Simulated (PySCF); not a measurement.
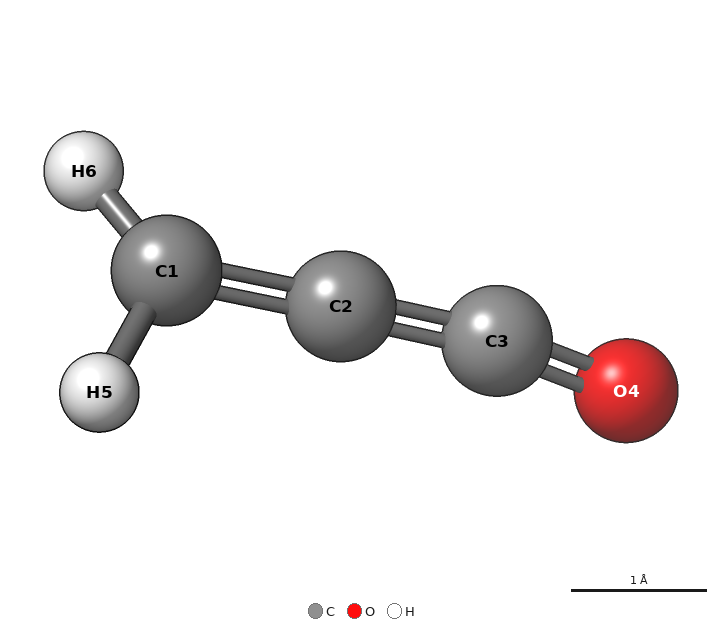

Orthographic view with a scale bar. Geometry: a distorted geometry made from a computed GFN2-xTB structure, not a minimum.

Give an XYZ file in the frame of the picture: x to the right, y up, z towards the viewer, origin at the mean of the atomic positions.

```xyz
6
C3H2O
C   -1.01   0.31   0.34
C    0.29   0.04  -0.02
C    1.45  -0.21  -0.36
O    2.41  -0.59  -0.92
H   -1.51  -0.60   1.00
H   -1.63   1.05  -0.05
```

Run time: the PBE0/pcSseg-1 NMR shielding run behind this (6 atoms in its input) took 2.7 s (wall time) on one thread (processor not recorded).
